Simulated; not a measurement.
# Infrared lines of LiCl

A single layer of LiCl with a square cell, 2.7 Å from its lowest to its highest nuclei, a = 3.410 Å in the plane. The modes were computed with LDA by linear response (a plane-wave cutoff of 420 eV and 8 × 8 × 1 k-points). Each line is drawn with a width of 8 cm⁻¹, chosen for the plot; the lines are those of transverse modes.

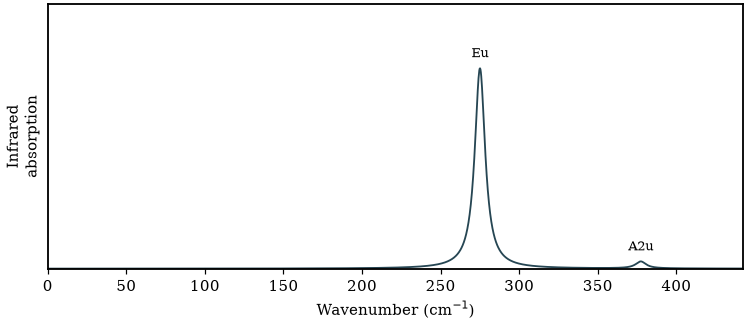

The primitive cell has four atoms, so there are 9 optical modes at the zone centre; they fall on six frequencies. The strongest infrared line is the Eu one at 275.0 cm⁻¹.

```
frequency (cm⁻¹)  modes  symmetry  infrared (strongest = 100)
           106.5      2        Eg                           0
           168.6      1       A1g                           0
           275.0      2        Eu                         100
           280.2      1       A1g                           0
           284.7      2        Eg                           0
           377.4      1       A2u                         3.5
```

The run (DFPT phonons, LDA, LiCl, 4 atoms, k-mesh 8×8×1, cutoff 420 eV) took 15 s on 8 threads of Arm Neoverse V1, shared host.
